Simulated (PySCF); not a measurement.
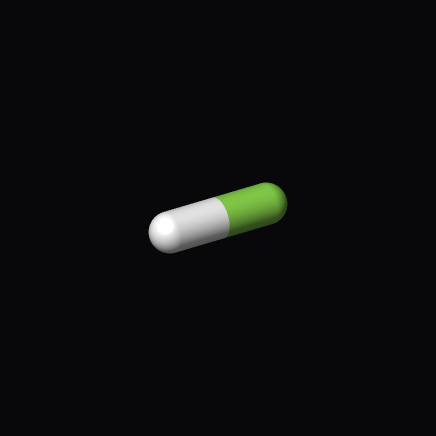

(Drawn from a calculation with PySCF.)

Every bond is drawn as one stick, whatever its order. Colours: hydrogen white, fluorine green.

### Which formula does it have?

HF, 2 atoms: 1 hydrogen and 1 fluorine.

### Give the symmetry (Schoenflies symbol).

C∞v.

### How many bonds of each kind are drawn?

1 F–H. Sticks follow a distance rule.

The PBE0-D4/def2-TZVP relaxation behind this (2 atoms in its input) took 5.5 s of wall time on 4 threads of Intel Xeon at 2.5 GHz. The host was shared with other jobs.
